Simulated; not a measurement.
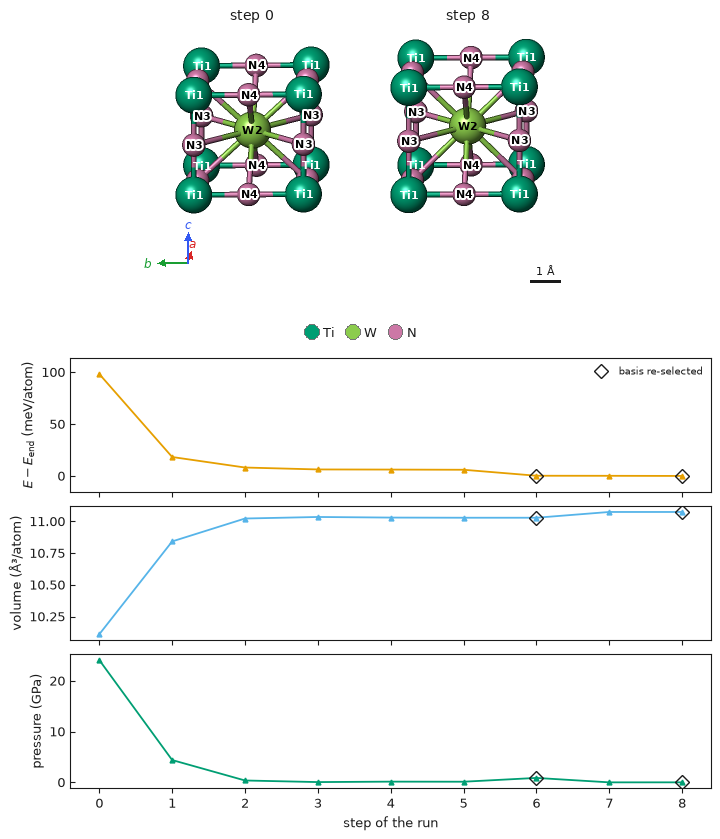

First and last geometry of a relaxation of crystalline TiWN$_{3}$ (a generated structure, set up in Cmmm) (coarse preliminary run), with the history of the run. Style: ball-and-stick. Shown: the cell of the calculation, from a free direction.

These are results of DFT PBE, scalar-relativistic, plane waves, PAW, not measurements. (plane-wave cutoff 420 eV; k-point mesh 4 × 4 × 6; occupations gaussian; smearing width 0.1 eV; collinear spin; cell and atoms relaxed; force threshold 0.04 eV/Å; at most 70 steps)

### What do the curves and the structures tell?

It converged. The atoms keep their places relative to the cell (all moves are under 0.005 Å). Cell: a = b 3.776 → 3.809 Å (+0.9 %), c 3.564 → 3.831 Å (+7.5 %), γ 95.9° → 95.0°. Volume +9.5 %. Among the contacts that change: N–Ti 1.782 → 1.916 Å, Ti–W 3.095 → 3.207 Å, N–W 2.596 → 2.701 Å, N–W 2.530 → 2.572 Å. Bond angles that change, for instance: W–N–W 86.7° → 90.3°, W–N–W 93.3° → 89.7°. The space group stays Cmmm (No. 65). After 6 accepted moves (8 points after the start) the energy has fallen by 98.2 meV per atom. All forces vanish by symmetry, so only the cell relaxes. Pressure: 24.08 GPa at the start and 0.00 GPa at the end. At 2 points the geometry stayed and the basis and grid were re-selected for the new cell (energy shift of 5.8 meV per atom at most each time). The program noted that the starting moments weren't kept. The run may lie on a higher electronic state than the lowest, so the end point isn't shown to be the ground-state structure. Cost: 26 s on 1 thread of AMD EPYC 9R45 96-Core Processor (Zen 5), with other jobs on the host, peak memory 0.46 GiB.

Limits of the set-up: the k-point mesh is coarse for a cell with partly filled bands.
